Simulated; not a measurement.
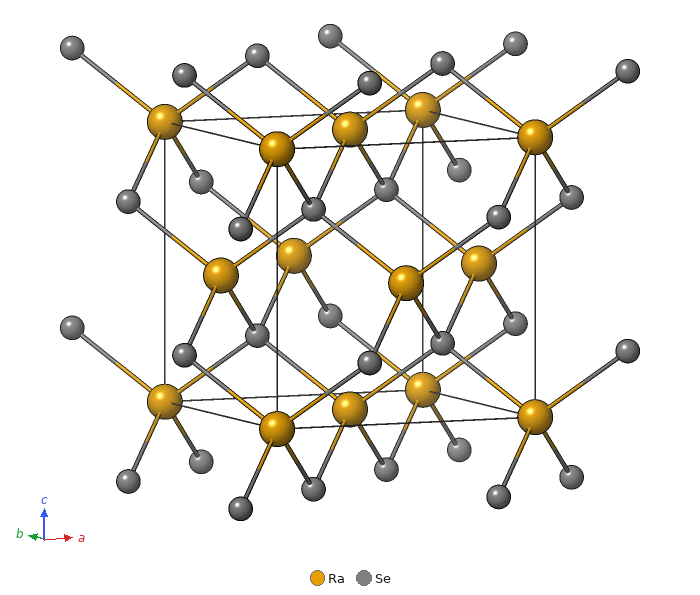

RaSe (space group F-43m, No. 216). Coordinates: the input geometry of an electronic-structure calculation (not necessarily at equilibrium); the starting structure was generated, so it need not be a known form of this composition.

Bonds are taken as Ra–Se below 3.9 Å; no other contact counts. Atoms with one bond or none are removed and atoms with two bonds are replaced by edges, until no such atom is left.

Question: What kind of net remains, and which atoms are its nodes?

Answer: A uninodal 4-connected, three-periodic net: Ra and Se are 4-connected nodes.

Question: Which named net is it?

Answer: It is the dia net, known from diamond, zinc blende and cristobalite.

Question: Is the net interpenetrated?

Answer: It is a single net, without interpenetration.

Question: Give the first ten terms of the coordination sequence (nodes one, two, three … edges away).

Answer: Ra and Se: 4, 12, 24, 42, 64, 92, 124, 162, 204, 252.

Question: Give the point symbol of each node (shortest cycle at each angle).

Answer: Ra and Se: 6⁶.

The simplified net, drawn on the atoms' positions. Nodes are coloured by element. Edges to nodes outside the piece are drawn as stubs.

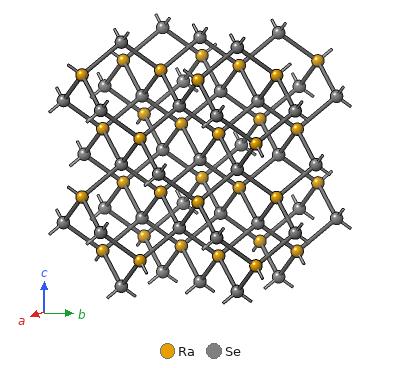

The PBE single point behind this (2 atoms in its input) took 2.2 s of wall time on 2 threads of Arm Neoverse V2, with a peak memory of 0.58 GiB. Command: `dft run input.yaml --threads 2 --pin off --max-ram 3072MiB --backend cpu --events-out ev --progress --plain --runs-dir out`. The host was shared with other jobs. The program was a development build.
